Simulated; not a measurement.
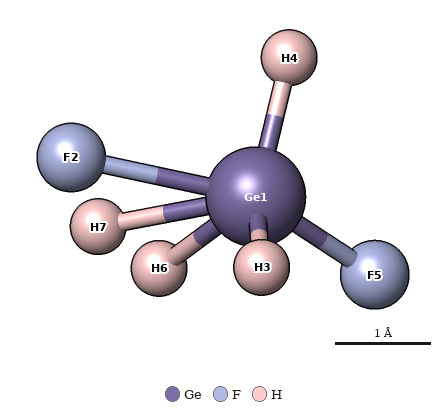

**Figure 1.** The structure as given in the input (ball-and-stick view, seen at a tilt; atoms are numbered from 1 in the order of the input). Sticks mark near contacts. Bond lengths as drawn: F–Ge 1.76 to 2.00 Å and Ge–H 1.52 to 1.85 Å.

## Molecular dynamics, with input and output: GeH4F2 (part 1 of 3)

- system: GeH4F2
- method: RKS PBE0-D4/def2-SVP

It belongs to a series of runs on one base structure; here: dynamics from the highest image of the converged band. Figures and captions count atoms from 1; the log counts them from 0 in places.

Log:
```
Engine: dft, aarch64-unknown-linux-gnu
Functional definition: PBE0
  parameter a = 0.25
  parameter kappa = 0.804
  parameter beta = 0.06672455060314922
  exchange = (1 - a)*pbe_x(kappa = kappa, mu = beta*pi^2/3) + a*exact_x
  correlation = pbe_c(beta = beta)
835 factors; integrals over basis functions are off by at most 3.6e-4 eV
mean field evaluation 1: about -61989.5061 eV, gradient 4.4e1 eV
mean field evaluation 2: about -61982.8467 eV, gradient 8.0e1 eV
mean field evaluation 4: about -61992.4067 eV, gradient 1.9e0 eV
mean field evaluation 8: about -61992.4242 eV, gradient 1.7e-1 eV
mean field -61992.42428176 eV, -2278.1795723803 hartree, gradient 7.5e-5 eV, S^2 0.000000; 0 other end points of the search recorded, 0 dependent functions left out
the calculation of the forces begins
reference -61992.42430295 eV, -2278.1795731591 hartree; 27, 27 occupied and 53, 53 virtual orbitals, 835 factors
md step     0: t =     0.00 fs  T =   300.0 K  F+E_penalty+E_count = -61992.49334486 eV  E_kin = 0.193890 eV  conserved = -61992.29945486 eV  (24 SCF iters)
these checks for a lower state are left out or cut short: starts, cluster_reference, orbital_swaps, neighbouring_geometries, increment
835 factors; integrals over basis functions are off by at most 3.7e-4 eV
mean field evaluation 16: about -61992.4061 eV, gradient 3.4e-3 eV
mean field -61992.42040519 eV, -2278.1794299191 hartree, gradient 1.2e-5 eV, S^2 0.000000; 0 other end points of the search recorded, 0 dependent functions left out
the calculation of the forces begins
reference -61992.42042632 eV, -2278.1794306955 hartree; 27, 27 occupied and 53, 53 virtual orbitals, 835 factors
md step     1: t =     0.50 fs  T =   293.7 K  F+E_penalty+E_count = -61992.48931714 eV  E_kin = 0.189815 eV  conserved = -61992.29950212 eV  (30 SCF iters)
[... from here on the SCF iterations and repeated set-up lines of each step are left out, up to the last step ...]
md step     2: t =     1.00 fs  T =   274.8 K  F+E_penalty+E_count = -61992.47703236 eV  E_kin = 0.177601 eV  conserved = -61992.29943172 eV  (30 SCF iters)
md step     3: t =     1.50 fs  T =   245.7 K  F+E_penalty+E_count = -61992.45803435 eV  E_kin = 0.158820 eV  conserved = -61992.29921457 eV  (30 SCF iters)
md step     4: t =     2.00 fs  T =   212.3 K  F+E_penalty+E_count = -61992.43606195 eV  E_kin = 0.137178 eV  conserved = -61992.29888400 eV  (29 SCF iters)
md step     5: t =     2.50 fs  T =   182.4 K  F+E_penalty+E_count = -61992.41644488 eV  E_kin = 0.117893 eV  conserved = -61992.29855186 eV  (29 SCF iters)
md step     6: t =     3.00 fs  T =   164.0 K  F+E_penalty+E_count = -61992.40437292 eV  E_kin = 0.106005 eV  conserved = -61992.29836799 eV  (29 SCF iters)
md step     7: t =     3.50 fs  T =   161.3 K  F+E_penalty+E_count = -61992.40267438 eV  E_kin = 0.104249 eV  conserved = -61992.29842586 eV  (23 SCF iters)
md step     8: t =     4.00 fs  T =   172.9 K  F+E_penalty+E_count = -61992.41046109 eV  E_kin = 0.111770 eV  conserved = -61992.29869082 eV  (30 SCF iters)
md step     9: t =     4.50 fs  T =   192.8 K  F+E_penalty+E_count = -61992.42363906 eV  E_kin = 0.124613 eV  conserved = -61992.29902629 eV  (29 SCF iters)
md step    10: t =     5.00 fs  T =   212.9 K  F+E_penalty+E_count = -61992.43691642 eV  E_kin = 0.137625 eV  conserved = -61992.29929153 eV  (30 SCF iters)
md step    11: t =     5.50 fs  T =   226.7 K  F+E_penalty+E_count = -61992.44594555 eV  E_kin = 0.146534 eV  conserved = -61992.29941151 eV  (29 SCF iters)
md step    12: t =     6.00 fs  T =   230.8 K  F+E_penalty+E_count = -61992.44852762 eV  E_kin = 0.149141 eV  conserved = -61992.29938664 eV  (30 SCF iters)
md step    13: t =     6.50 fs  T =   225.0 K  F+E_penalty+E_count = -61992.44466453 eV  E_kin = 0.145390 eV  conserved = -61992.29927472 eV  (29 SCF iters)
md step    14: t =     7.00 fs  T =   211.4 K  F+E_penalty+E_count = -61992.43578181 eV  E_kin = 0.136640 eV  conserved = -61992.29914193 eV  (30 SCF iters)
md step    15: t =     7.50 fs  T =   193.2 K  F+E_penalty+E_count = -61992.42387788 eV  E_kin = 0.124883 eV  conserved = -61992.29899495 eV  (29 SCF iters)
md step    16: t =     8.00 fs  T =   174.0 K  F+E_penalty+E_count = -61992.41129144 eV  E_kin = 0.112461 eV  conserved = -61992.29883001 eV  (25 SCF iters)
md step    17: t =     8.50 fs  T =   157.8 K  F+E_penalty+E_count = -61992.40062372 eV  E_kin = 0.101955 eV  conserved = -61992.29866850 eV  (29 SCF iters)
md step    18: t =     9.00 fs  T =   148.4 K  F+E_penalty+E_count = -61992.39442500 eV  E_kin = 0.095895 eV  conserved = -61992.29852989 eV  (29 SCF iters)
md step    19: t =     9.50 fs  T =   149.2 K  F+E_penalty+E_count = -61992.39488233 eV  E_kin = 0.096453 eV  conserved = -61992.29842972 eV  (30 SCF iters)
md step    20: t =    10.00 fs  T =   162.7 K  F+E_penalty+E_count = -61992.40355595 eV  E_kin = 0.105166 eV  conserved = -61992.29838993 eV  (29 SCF iters)
md step    21: t =    10.50 fs  T =   189.7 K  F+E_penalty+E_count = -61992.42104705 eV  E_kin = 0.122607 eV  conserved = -61992.29844041 eV  (29 SCF iters)
md step    22: t =    11.00 fs  T =   229.0 K  F+E_penalty+E_count = -61992.44661110 eV  E_kin = 0.148028 eV  conserved = -61992.29858342 eV  (29 SCF iters)
md step    23: t =    11.50 fs  T =   277.5 K  F+E_penalty+E_count = -61992.47815991 eV  E_kin = 0.179380 eV  conserved = -61992.29877995 eV  (29 SCF iters)
md step    24: t =    12.00 fs  T =   329.9 K  F+E_penalty+E_count = -61992.51242137 eV  E_kin = 0.213197 eV  conserved = -61992.29922478 eV  (29 SCF iters)
md step    25: t =    12.50 fs  T =   376.4 K  F+E_penalty+E_count = -61992.54316603 eV  E_kin = 0.243241 eV  conserved = -61992.29992533 eV  (29 SCF iters)
md step    26: t =    13.00 fs  T =   403.7 K  F+E_penalty+E_count = -61992.56140908 eV  E_kin = 0.260883 eV  conserved = -61992.30052567 eV  (29 SCF iters)
md step    27: t =    13.50 fs  T =   402.0 K  F+E_penalty+E_count = -61992.56035901 eV  E_kin = 0.259800 eV  conserved = -61992.30055875 eV  (29 SCF iters)
md step    28: t =    14.00 fs  T =   375.9 K  F+E_penalty+E_count = -61992.54251962 eV  E_kin = 0.242921 eV  conserved = -61992.29959883 eV  (29 SCF iters)
md step    29: t =    14.50 fs  T =   351.0 K  F+E_penalty+E_count = -61992.52487837 eV  E_kin = 0.226880 eV  conserved = -61992.29799831 eV  (29 SCF iters)
md step    30: t =    15.00 fs  T =   363.7 K  F+E_penalty+E_count = -61992.53225478 eV  E_kin = 0.235087 eV  conserved = -61992.29716791 eV  (29 SCF iters)
md step    31: t =    15.50 fs  T =   431.3 K  F+E_penalty+E_count = -61992.57683320 eV  E_kin = 0.278735 eV  conserved = -61992.29809818 eV  (29 SCF iters)
md step    32: t =    16.00 fs  T =   533.5 K  F+E_penalty+E_count = -61992.64471257 eV  E_kin = 0.344788 eV  conserved = -61992.29992445 eV  (30 SCF iters)
md step    33: t =    16.50 fs  T =   629.6 K  F+E_penalty+E_count = -61992.70799434 eV  E_kin = 0.406893 eV  conserved = -61992.30110102 eV  (30 SCF iters, 3 dispersion substeps)
md step    34: t =    17.00 fs  T =   690.2 K  F+E_penalty+E_count = -61992.74718877 eV  E_kin = 0.446097 eV  conserved = -61992.30109197 eV  (24 SCF iters, 3 dispersion substeps)
md step    35: t =    17.50 fs  T =   712.1 K  F+E_penalty+E_count = -61992.76051212 eV  E_kin = 0.460198 eV  conserved = -61992.30031390 eV  (29 SCF iters, 3 dispersion substeps)
md step    36: t =    18.00 fs  T =   711.3 K  F+E_penalty+E_count = -61992.75909059 eV  E_kin = 0.459721 eV  conserved = -61992.29936940 eV  (30 SCF iters, 3 dispersion substeps)
md step    37: t =    18.50 fs  T =   710.0 K  F+E_penalty+E_count = -61992.75751088 eV  E_kin = 0.458851 eV  conserved = -61992.29866035 eV  (30 SCF iters, 3 dispersion substeps)
md step    38: t =    19.00 fs  T =   723.6 K  F+E_penalty+E_count = -61992.76588523 eV  E_kin = 0.467682 eV  conserved = -61992.29820286 eV  (29 SCF iters, 3 dispersion substeps)
md step    39: t =    19.50 fs  T =   761.7 K  F+E_penalty+E_count = -61992.79030825 eV  E_kin = 0.492272 eV  conserved = -61992.29803625 eV  (29 SCF iters, 3 dispersion substeps)
md step    40: t =    20.00 fs  T =   827.7 K  F+E_penalty+E_count = -61992.83319545 eV  E_kin = 0.534937 eV  conserved = -61992.29825832 eV  (29 SCF iters, 3 dispersion substeps)
md step    41: t =    20.50 fs  T =   916.9 K  F+E_penalty+E_count = -61992.89146742 eV  E_kin = 0.592596 eV  conserved = -61992.29887185 eV  (29 SCF iters, 3 dispersion substeps)
md step    42: t =    21.00 fs  T =  1016.6 K  F+E_penalty+E_count = -61992.95697915 eV  E_kin = 0.656999 eV  conserved = -61992.29997971 eV  (29 SCF iters, 3 dispersion substeps)
md step    43: t =    21.50 fs  T =  1102.0 K  F+E_penalty+E_count = -61993.01361747 eV  E_kin = 0.712238 eV  conserved = -61992.30137918 eV  (28 SCF iters, 3 dispersion substeps)
md step    44: t =    22.00 fs  T =  1143.5 K  F+E_penalty+E_count = -61993.04121481 eV  E_kin = 0.739054 eV  conserved = -61992.30216129 eV  (29 SCF iters, 3 dispersion substeps)
md step    45: t =    22.50 fs  T =  1129.6 K  F+E_penalty+E_count = -61993.03123304 eV  E_kin = 0.730079 eV  conserved = -61992.30115398 eV  (29 SCF iters, 3 dispersion substeps)
md step    46: t =    23.00 fs  T =  1089.7 K  F+E_penalty+E_count = -61993.00268877 eV  E_kin = 0.704270 eV  conserved = -61992.29841896 eV  (29 SCF iters, 3 dispersion substeps)
md step    47: t =    23.50 fs  T =  1084.8 K  F+E_penalty+E_count = -61992.99770559 eV  E_kin = 0.701118 eV  conserved = -61992.29658805 eV  (29 SCF iters, 3 dispersion substeps)
md step    48: t =    24.00 fs  T =  1152.5 K  F+E_penalty+E_count = -61993.04286668 eV  E_kin = 0.744881 eV  conserved = -61992.29798539 eV  (30 SCF iters, 3 dispersion substeps)
md step    49: t =    24.50 fs  T =  1264.1 K  F+E_penalty+E_count = -61993.11783978 eV  E_kin = 0.816961 eV  conserved = -61992.30087843 eV  (30 SCF iters, 3 dispersion substeps)
md step    50: t =    25.00 fs  T =  1356.2 K  F+E_penalty+E_count = -61993.17879311 eV  E_kin = 0.876489 eV  conserved = -61992.30230402 eV  (30 SCF iters, 3 dispersion substeps)
md step    51: t =    25.50 fs  T =  1391.4 K  F+E_penalty+E_count = -61993.20100439 eV  E_kin = 0.899264 eV  conserved = -61992.30174060 eV  (24 SCF iters, 3 dispersion substeps)
md step    52: t =    26.00 fs  T =  1376.5 K  F+E_penalty+E_count = -61993.18990489 eV  E_kin = 0.889613 eV  conserved = -61992.30029184 eV  (30 SCF iters, 3 dispersion substeps)
md step    53: t =    26.50 fs  T =  1342.4 K  F+E_penalty+E_count = -61993.16659398 eV  E_kin = 0.867591 eV  conserved = -61992.29900303 eV  (29 SCF iters, 3 dispersion substeps)
md step    54: t =    27.00 fs  T =  1318.4 K  F+E_penalty+E_count = -61993.15030677 eV  E_kin = 0.852085 eV  conserved = -61992.29822135 eV  (29 SCF iters, 3 dispersion substeps)
md step    55: t =    27.50 fs  T =  1321.6 K  F+E_penalty+E_count = -61993.15205603 eV  E_kin = 0.854147 eV  conserved = -61992.29790874 eV  (29 SCF iters, 3 dispersion substeps)
md step    56: t =    28.00 fs  T =  1358.8 K  F+E_penalty+E_count = -61993.17636251 eV  E_kin = 0.878225 eV  conserved = -61992.29813798 eV  (30 SCF iters, 3 dispersion substeps)
md step    57: t =    28.50 fs  T =  1425.3 K  F+E_penalty+E_count = -61993.22001633 eV  E_kin = 0.921146 eV  conserved = -61992.29887030 eV  (28 SCF iters, 3 dispersion substeps)
md step    58: t =    29.00 fs  T =  1504.9 K  F+E_penalty+E_count = -61993.27278453 eV  E_kin = 0.972614 eV  conserved = -61992.30017020 eV  (29 SCF iters, 3 dispersion substeps)
md step    59: t =    29.50 fs  T =  1568.2 K  F+E_penalty+E_count = -61993.31528933 eV  E_kin = 1.013537 eV  conserved = -61992.30175259 eV  (29 SCF iters, 3 dispersion substeps)
md step    60: t =    30.00 fs  T =  1581.1 K  F+E_penalty+E_count = -61993.32440521 eV  E_kin = 1.021861 eV  conserved = -61992.30254388 eV  (29 SCF iters, 3 dispersion substeps)
md step    61: t =    30.50 fs  T =  1532.2 K  F+E_penalty+E_count = -61993.29151050 eV  E_kin = 0.990267 eV  conserved = -61992.30124396 eV  (29 SCF iters, 3 dispersion substeps)
md step    62: t =    31.00 fs  T =  1457.3 K  F+E_penalty+E_count = -61993.23997786 eV  E_kin = 0.941832 eV  conserved = -61992.29814569 eV  (29 SCF iters, 3 dispersion substeps)
md step    63: t =    31.50 fs  T =  1424.2 K  F+E_penalty+E_count = -61993.21689881 eV  E_kin = 0.920463 eV  conserved = -61992.29643580 eV  (29 SCF iters, 3 dispersion substeps)
md step    64: t =    32.00 fs  T =  1467.8 K  F+E_penalty+E_count = -61993.24698065 eV  E_kin = 0.948638 eV  conserved = -61992.29834306 eV  (30 SCF iters, 3 dispersion substeps)
md step    65: t =    32.50 fs  T =  1549.2 K  F+E_penalty+E_count = -61993.30265987 eV  E_kin = 1.001247 eV  conserved = -61992.30141252 eV  (28 SCF iters, 3 dispersion substeps)
md step    66: t =    33.00 fs  T =  1600.8 K  F+E_penalty+E_count = -61993.33717039 eV  E_kin = 1.034603 eV  conserved = -61992.30256709 eV  (29 SCF iters, 3 dispersion substeps)
md step    67: t =    33.50 fs  T =  1590.2 K  F+E_penalty+E_count = -61993.32941655 eV  E_kin = 1.027747 eV  conserved = -61992.30166937 eV  (28 SCF iters, 3 dispersion substeps)
md step    68: t =    34.00 fs  T =  1531.7 K  F+E_penalty+E_count = -61993.28995577 eV  E_kin = 0.989911 eV  conserved = -61992.30004471 eV  (26 SCF iters, 3 dispersion substeps)
md step    69: t =    34.50 fs  T =  1460.8 K  F+E_penalty+E_count = -61993.24280762 eV  E_kin = 0.944084 eV  conserved = -61992.29872392 eV  (29 SCF iters, 3 dispersion substeps)
md step    70: t =    35.00 fs  T =  1407.8 K  F+E_penalty+E_count = -61993.20782077 eV  E_kin = 0.909850 eV  conserved = -61992.29797094 eV  (29 SCF iters, 3 dispersion substeps)
md step    71: t =    35.50 fs  T =  1389.5 K  F+E_penalty+E_count = -61993.19579650 eV  E_kin = 0.898035 eV  conserved = -61992.29776123 eV  (29 SCF iters, 3 dispersion substeps)
md step    72: t =    36.00 fs  T =  1410.7 K  F+E_penalty+E_count = -61993.20985298 eV  E_kin = 0.911727 eV  conserved = -61992.29812556 eV  (27 SCF iters, 3 dispersion substeps)
md step    73: t =    36.50 fs  T =  1463.5 K  F+E_penalty+E_count = -61993.24490469 eV  E_kin = 0.945867 eV  conserved = -61992.29903779 eV  (27 SCF iters, 3 dispersion substeps)
md step    74: t =    37.00 fs  T =  1527.5 K  F+E_penalty+E_count = -61993.28771569 eV  E_kin = 0.987209 eV  conserved = -61992.30050649 eV  (27 SCF iters, 3 dispersion substeps)
md step    75: t =    37.50 fs  T =  1569.1 K  F+E_penalty+E_count = -61993.31607139 eV  E_kin = 1.014113 eV  conserved = -61992.30195829 eV  (28 SCF iters, 3 dispersion substeps)
md step    76: t =    38.00 fs  T =  1558.6 K  F+E_penalty+E_count = -61993.30943939 eV  E_kin = 1.007310 eV  conserved = -61992.30212939 eV  (29 SCF iters, 3 dispersion substeps)
md step    77: t =    38.50 fs  T =  1499.1 K  F+E_penalty+E_count = -61993.26883001 eV  E_kin = 0.968846 eV  conserved = -61992.29998352 eV  (28 SCF iters, 3 dispersion substeps)
md step    78: t =    39.00 fs  T =  1442.3 K  F+E_penalty+E_count = -61993.22906242 eV  E_kin = 0.932184 eV  conserved = -61992.29687852 eV  (29 SCF iters, 3 dispersion substeps)
md step    79: t =    39.50 fs  T =  1453.6 K  F+E_penalty+E_count = -61993.23584366 eV  E_kin = 0.939444 eV  conserved = -61992.29639991 eV  (29 SCF iters, 3 dispersion substeps)
md step    80: t =    40.00 fs  T =  1542.4 K  F+E_penalty+E_count = -61993.29600411 eV  E_kin = 0.996822 eV  conserved = -61992.29918221 eV  (29 SCF iters, 3 dispersion substeps)
md step    81: t =    40.50 fs  T =  1651.4 K  F+E_penalty+E_count = -61993.36910398 eV  E_kin = 1.067283 eV  conserved = -61992.30182096 eV  (28 SCF iters, 3 dispersion substeps)
md step    82: t =    41.00 fs  T =  1720.1 K  F+E_penalty+E_count = -61993.41387007 eV  E_kin = 1.111703 eV  conserved = -61992.30216714 eV  (28 SCF iters, 3 dispersion substeps)
md step    83: t =    41.50 fs  T =  1733.8 K  F+E_penalty+E_count = -61993.42145255 eV  E_kin = 1.120568 eV  conserved = -61992.30088441 eV  (28 SCF iters, 3 dispersion substeps)
md step    84: t =    42.00 fs  T =  1717.4 K  F+E_penalty+E_count = -61993.40924591 eV  E_kin = 1.109927 eV  conserved = -61992.29931936 eV  (28 SCF iters, 3 dispersion substeps)
md step    85: t =    42.50 fs  T =  1706.0 K  F+E_penalty+E_count = -61993.40083286 eV  E_kin = 1.102593 eV  conserved = -61992.29823938 eV  (29 SCF iters, 3 dispersion substeps)
md step    86: t =    43.00 fs  T =  1724.5 K  F+E_penalty+E_count = -61993.41229272 eV  E_kin = 1.114568 eV  conserved = -61992.29772465 eV  (29 SCF iters, 3 dispersion substeps)
md step    87: t =    43.50 fs  T =  1784.5 K  F+E_penalty+E_count = -61993.45110937 eV  E_kin = 1.153310 eV  conserved = -61992.29779932 eV  (24 SCF iters, 3 dispersion substeps)
md step    88: t =    44.00 fs  T =  1884.2 K  F+E_penalty+E_count = -61993.51619792 eV  E_kin = 1.217740 eV  conserved = -61992.29845792 eV  (30 SCF iters, 3 dispersion substeps)
md step    89: t =    44.50 fs  T =  2008.7 K  F+E_penalty+E_count = -61993.59792566 eV  E_kin = 1.298237 eV  conserved = -61992.29968847 eV  (28 SCF iters, 3 dispersion substeps)
md step    90: t =    45.00 fs  T =  2129.6 K  F+E_penalty+E_count = -61993.67772178 eV  E_kin = 1.376393 eV  conserved = -61992.30132907 eV  (28 SCF iters, 3 dispersion substeps)
md step    91: t =    45.50 fs  T =  2210.1 K  F+E_penalty+E_count = -61993.73088064 eV  E_kin = 1.428386 eV  conserved = -61992.30249442 eV  (28 SCF iters, 3 dispersion substeps)
md step    92: t =    46.00 fs  T =  2228.3 K  F+E_penalty+E_count = -61993.74197801 eV  E_kin = 1.440149 eV  conserved = -61992.30182890 eV  (29 SCF iters, 3 dispersion substeps)
md step    93: t =    46.50 fs  T =  2205.4 K  F+E_penalty+E_count = -61993.72433480 eV  E_kin = 1.425347 eV  conserved = -61992.29898807 eV  (28 SCF iters, 3 dispersion substeps)
md step    94: t =    47.00 fs  T =  2204.5 K  F+E_penalty+E_count = -61993.72132982 eV  E_kin = 1.424762 eV  conserved = -61992.29656744 eV  (29 SCF iters, 3 dispersion substeps)
md step    95: t =    47.50 fs  T =  2274.6 K  F+E_penalty+E_count = -61993.76769218 eV  E_kin = 1.470053 eV  conserved = -61992.29763960 eV  (29 SCF iters, 3 dispersion substeps)
md step    96: t =    48.00 fs  T =  2394.1 K  F+E_penalty+E_count = -61993.84812979 eV  E_kin = 1.547314 eV  conserved = -61992.30081534 eV  (28 SCF iters, 3 dispersion substeps)
md step    97: t =    48.50 fs  T =  2496.0 K  F+E_penalty+E_count = -61993.91577811 eV  E_kin = 1.613175 eV  conserved = -61992.30260295 eV  (28 SCF iters, 3 dispersion substeps)
md step    98: t =    49.00 fs  T =  2536.0 K  F+E_penalty+E_count = -61993.94117852 eV  E_kin = 1.639047 eV  conserved = -61992.30213143 eV  (29 SCF iters, 3 dispersion substeps)
md step    99: t =    49.50 fs  T =  2518.6 K  F+E_penalty+E_count = -61993.92836359 eV  E_kin = 1.627779 eV  conserved = -61992.30058487 eV  (28 SCF iters, 3 dispersion substeps)
md step   100: t =    50.00 fs  T =  2476.6 K  F+E_penalty+E_count = -61993.89974329 eV  E_kin = 1.600608 eV  conserved = -61992.29913511 eV  (29 SCF iters, 3 dispersion substeps)
md step   101: t =    50.50 fs  T =  2443.3 K  F+E_penalty+E_count = -61993.87736218 eV  E_kin = 1.579124 eV  conserved = -61992.29823847 eV  (29 SCF iters, 3 dispersion substeps)
md step   102: t =    51.00 fs  T =  2439.6 K  F+E_penalty+E_count = -61993.87464796 eV  E_kin = 1.576724 eV  conserved = -61992.29792348 eV  (29 SCF iters, 3 dispersion substeps)
md step   103: t =    51.50 fs  T =  2472.8 K  F+E_penalty+E_count = -61993.89639547 eV  E_kin = 1.598170 eV  conserved = -61992.29822519 eV  (29 SCF iters, 3 dispersion substeps)
md step   104: t =    52.00 fs  T =  2535.9 K  F+E_penalty+E_count = -61993.93808846 eV  E_kin = 1.638975 eV  conserved = -61992.29911324 eV  (24 SCF iters, 3 dispersion substeps)
md step   105: t =    52.50 fs  T =  2608.4 K  F+E_penalty+E_count = -61993.98637401 eV  E_kin = 1.685818 eV  conserved = -61992.30055623 eV  (29 SCF iters, 3 dispersion substeps)
md step   106: t =    53.00 fs  T =  2656.9 K  F+E_penalty+E_count = -61994.01922108 eV  E_kin = 1.717135 eV  conserved = -61992.30208566 eV  (28 SCF iters, 3 dispersion substeps)
md step   107: t =    53.50 fs  T =  2648.8 K  F+E_penalty+E_count = -61994.01442419 eV  E_kin = 1.711893 eV  conserved = -61992.30253116 eV  (29 SCF iters, 3 dispersion substeps)
md step   108: t =    54.00 fs  T =  2580.1 K  F+E_penalty+E_count = -61993.96822638 eV  E_kin = 1.667504 eV  conserved = -61992.30072266 eV  (29 SCF iters, 3 dispersion substeps)
```

Timing: the PBE0-D4/def2-SVP dynamics run behind this (7 atoms in its input) took 8.9 min of wall time on one thread of Arm Neoverse V2, with a peak memory of 0.18 GiB. Launch command: `dft run input.yaml --threads 1 --pin off --max-ram 2048MiB --backend cpu --events-out ev --progress --plain --runs-dir out`. The host was shared with other jobs. The program was a development build.
